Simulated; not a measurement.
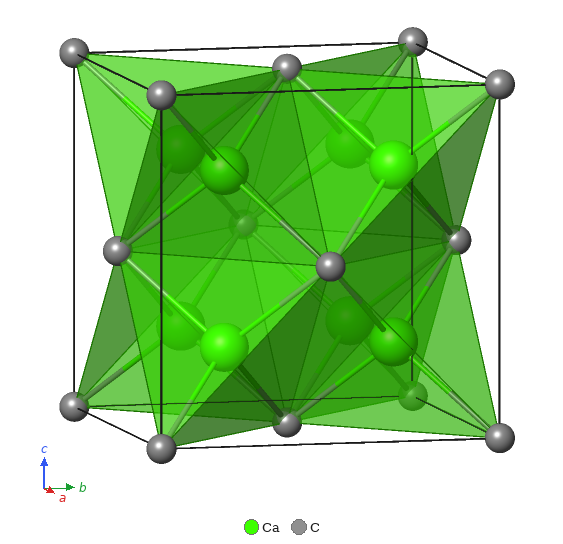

Crystal structure, polyhedral style, seen slightly off an axis. The wireframe shows the drawn cell (a repeat of the simulation cell).

Ca2C, a = 6.257 Å, b = 6.257 Å, c = 6.382 Å, α = 90.00°, β = 90.00°, γ = 90.00°. Strictly the space group is I4/mmm (No. 139, within 0.01 Å). It is a distorted form of a face-centred cubic structure, space group Fm-3m (No. 225) within 0.25 Å: antifluorite. Origin of the cell: a structure type filled with these elements by a generator (whether the compound takes this form wasn't checked). The cell was then strained or its atoms displaced on purpose. It was run through an electronic-structure code as a DFT input.

This one geometry was computed with an electronic-structure code (DFT, plane waves, PAW) at three levels of theory: HSE06, r2SCAN and PBE. It was relaxed with r2SCAN and then strained.

> How does the band gap change with the level of theory?

PBE: a gap of 0.13 eV, direct; r2SCAN: a gap of 0.33 eV, direct; HSE06: a gap of 0.73 eV, direct.

> Collect the results in a table.

| level | cutoff (eV) | k-mesh of the run's cell | gap (eV) | pressure (GPa) |
| --- | --- | --- | --- | --- |
| HSE06 | 420 | 6×6×6 | 0.73 | -0.7 |
| r2SCAN | 500 | 8×8×8 | 0.33 | -1.1 |
| PBE | 420 | 8×8×8 | 0.13 | -0.4 |

Gaps are taken on the k-mesh, the band path or extra points of each run.

Wall time of the runs with 3 atoms in the input: PBE single point, 2.3 s; r2SCAN single point, 6.3 s; HSE06 single point, 68 s. They ran on 2 threads of Arm Neoverse V1. Launch command: `dft run input.yaml --threads 2 --pin off --max-ram 2211MiB --backend cpu --events-out ev --progress --plain --runs-dir out`. The times give a sense of scale, and aren't a controlled comparison. The hosts were shared, and the program was a development build.
